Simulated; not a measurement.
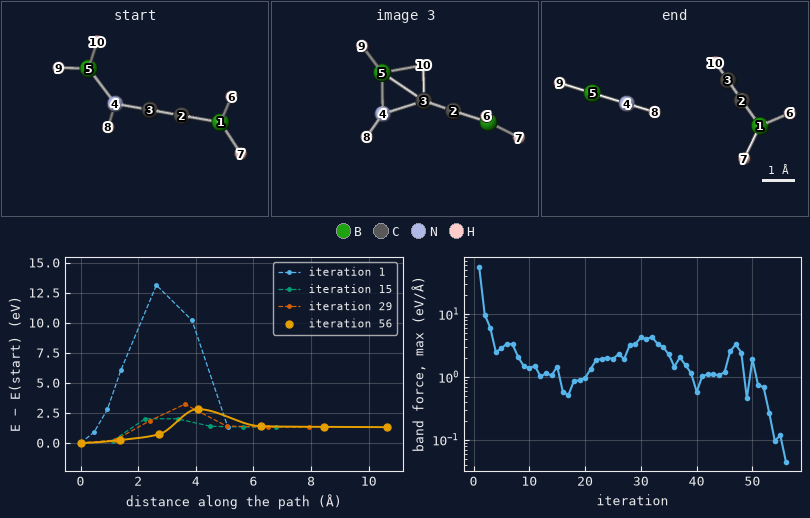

NEB run on C₂H₅B₂N. Images are numbered from 0 (start) to 6 (end). The plot follows the band through its iterations. Style: ball-and-stick. Shown at a tilt.

Level of theory: RKS PBE0-D4/def2-mTZVP. Settings: 5 movable images; climbing image; force threshold 0.05 eV/Å; iteration limit 60; starting path through a guess of the saddle point.

Q: How did the profile develop, and is the result final?

A: The result is final at these settings. The band converged in 56 iterations. The largest component of the band force went from 57 to 0.045 eV/Å. The climbing image converged on the top of the path. Its vibrational analysis gives one imaginary mode (690i cm⁻¹), as a transition state must have. The first iteration put the highest image at 13.13 eV. Forward barrier 2.82 eV, backward barrier 1.50 eV, with image 3 at the top; the reaction energy is +1.31 eV.

The run took 6.9 min on 2 threads of Intel(R) Xeon(R) 6975P-C (Granite Rapids), on a shared host, peak memory 0.23 GiB.
